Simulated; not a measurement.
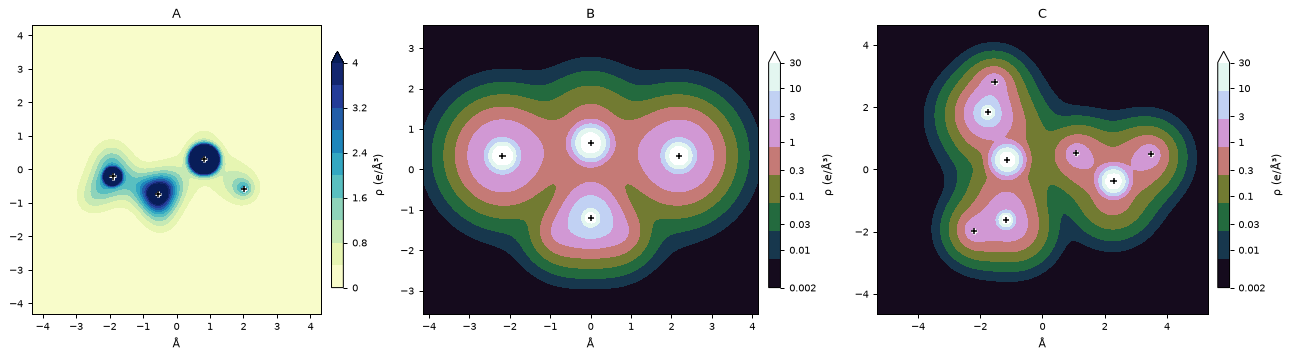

The total electron density of 3 systems, each on a plane through atoms (crosses mark nuclei in the plane).

The calculation used RKS PBE0-D4/def2-TZVPP.

System 1: Cl2H4OSi, the plane of atoms Cl5, Si1 and O7. The reactant side of a reaction path; geometry: PBE0-D4/def2-TZVP.

| atom | x (Å) | y (Å) | z (Å) |
| --- | --- | --- | --- |
| Si | 0.1158 | 0.1336 | -0.6895 |
| Cl | 0.0625 | -2.0692 | -0.7944 |
| H | 1.4690 | 0.2483 | -1.2457 |
| H | -1.1341 | 0.2737 | -1.4503 |
| Cl | 0.0393 | 2.2167 | 0.0327 |
| H | -0.2901 | -1.1075 | 1.3497 |
| O | 0.0367 | -0.2185 | 1.1335 |
| H | -0.2990 | 0.5228 | 1.6642 |

System 2: CH9NSi2, the plane of atoms Si1, N2 and C3. The reactant side of a reaction path; geometry: PBE0-D4/def2-TZVP.

```tsv
atom	x (Å)	y (Å)	z (Å)
Si	-0.1286	-0.0047	1.1488
N	-0.6207	1.2419	0.0680
C	0.1927	1.6685	-1.0507
H	1.1716	0.3903	1.7634
H	-1.1725	-0.1055	2.2054
Si	0.1688	-2.1244	0.1679
H	-1.6101	1.3544	-0.0868
H	1.2466	1.6584	-0.7599
H	0.0922	1.0344	-1.9417
H	-0.0494	2.6957	-1.3370
H	0.6406	-3.1220	1.1697
H	-1.1081	-2.6220	-0.4183
H	1.1770	-2.0652	-0.9287
```

System 3: CH4AlN···SiH4, the plane of atoms Al1, N3 and H9. The product side of a reaction path; geometry: PBE0-D4/def2-TZVP.

```tsv
atom	x (Å)	y (Å)	z (Å)
Al	-1.2696	0.3559	-0.6810
Si	1.5471	-1.3459	0.4788
N	-2.4025	-0.3216	-1.6581
H	0.2683	-1.2004	-0.3052
C	-0.4375	1.7456	0.3833
H	2.0429	-2.7265	0.2734
H	2.5178	-0.3483	-0.0307
H	1.2444	-1.0940	1.9076
H	-2.6777	-1.1498	-2.1508
H	-1.0449	2.6526	0.3408
H	0.5610	1.9877	0.0122
H	-0.3492	1.4447	1.4298
```

Which map belongs to which system?

Panel A is system 2, CH9NSi2: the plane holds Si, N, C and H. C–N (1.45 Å): the density is about 1.9 e/Å³ at the midpoint. Panel B is system 1, Cl2H4OSi: the plane holds Si, Cl and O. Si–O (1.86 Å): ρ is about 0.72 e/Å³ halfway. Panel C is system 3, CH4AlN···SiH4: the plane holds Al, Si, N, H and C. Al1···H4 (2.22 Å): the density falls to about 0.13 e/Å³ on the way.

Run times: 3 timed runs behind this (PBE0-D4/def2-TZVPP; inputs of 8 to 13 atoms) took 4.3 to 6 s of wall time each, on 4 threads of Intel Xeon at 2.5 GHz. Launch command: `dft run in.yaml --threads 4 --pin off --events-out ev --progress --plain --max-ram 9574MiB`. The hosts were shared, so the times are rough. The program was a development build.
